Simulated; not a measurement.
# Pair distributions of amorphous Ge₂₇Sb₁₃S₇₅

Amorphous Ge₂₇Sb₁₃S₇₅ at 3.17 g/cm³. 115 atoms were held at 1600 K for 1.5 ps with the machine-learned potential MACE-MP-0b2 and cooled to 300 K within 9.9 ps, which gives the atoms little time to settle. After that the atoms were relaxed with revPBE in the fixed cell. The density is an input, not a result. At this density revPBE finds a pressure of 1.8 GPa: the cell would rather grow. g(r) compares the number of pairs at each distance with that of a uniform spread of atoms, here smoothed by 0.09 Å.

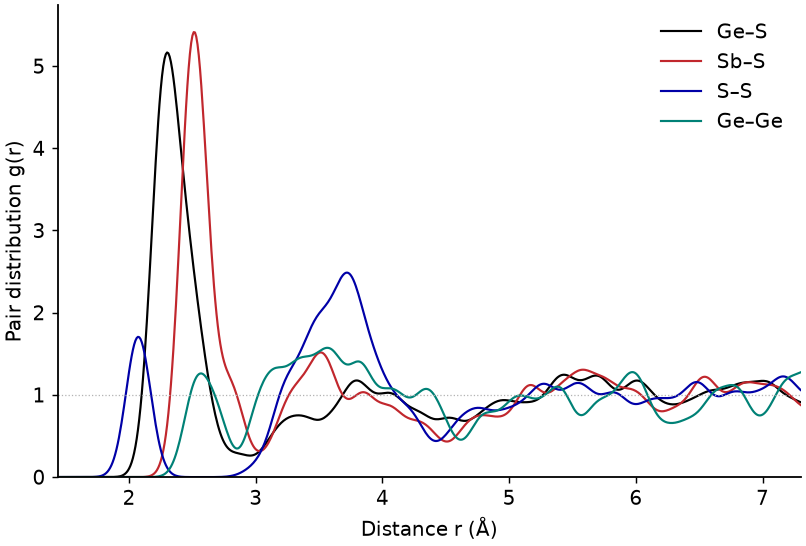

**Which pair of atoms stands closest, and where is its first peak?** S–S, at 2.07 Å.

**How many S neighbours has a Ge atom, and does the number depend on a cutoff?** g(r) of Ge–S peaks at 2.3 Å. Counted to 3.0 Å, a Ge atom has 3.3 S neighbours on average, and 0.1 Å more makes that 3.4.

Values given without a source come from calculations.

Cost of the run (relaxation of atoms, revPBE, Ge27Sb13S75, 115 atoms, k-mesh 1×1×1, cutoff 420 eV): 49 min of wall time on 4 threads of Arm Neoverse V2, shared host.
